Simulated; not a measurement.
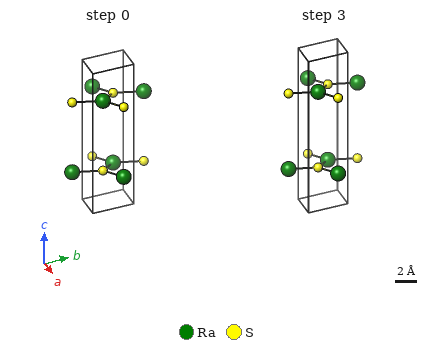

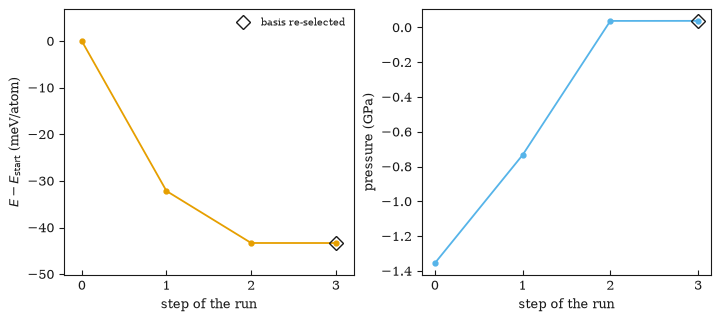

First and last geometry of a relaxation of a crystal of RaS (built on the hBN type) (coarse preliminary run), with the history of the run. The picture is a ball-and-stick view of the cell of the calculation, seen slightly off an axis.

Theory: DFT PBEsol, scalar-relativistic, plane waves, PAW. (plane-wave cutoff 600 eV; k-point mesh 4 × 4 × 2; occupations gaussian; smearing width 0.05 eV; no spin polarisation; cell relaxed at fixed volume; force threshold 0.04 eV/Å; at most 40 steps)

Question: Read the history and describe the run.

Answer: It converged. No atom moves by more than 0.005 Å relative to the cell. The drawn cell changes at constant volume: a = b 5.416 → 5.205 Å (−3.9 %), c 14.409 → 15.605 Å (+8.3 %). Near-neighbour distances that change, for instance: Ra–S 3.127 → 3.005 Å. The space group stays P6_3/mmc (No. 194). After 2 accepted moves (3 points after the start) the energy has fallen by 43.3 meV per atom. All forces vanish by symmetry, so only the cell relaxes. The pressure goes from −1.36 to 0.04 GPa. The SCF was repeated once at an unchanged geometry on a basis and grid sized afresh for the cell, which shifted the energy by less than 0.05 meV per atom at most. The run took roughly 40 core-seconds on a shared host.

| step | E − E(0), meV/atom | pressure, GPa | note |
| --- | --- | --- | --- |
| 0 | 0.00 | -1.36 |  |
| 1 | -32.17 | -0.73 |  |
| 2 | -43.32 | 0.04 |  |
| 3 | -43.33 | 0.04 | same geometry, new basis |
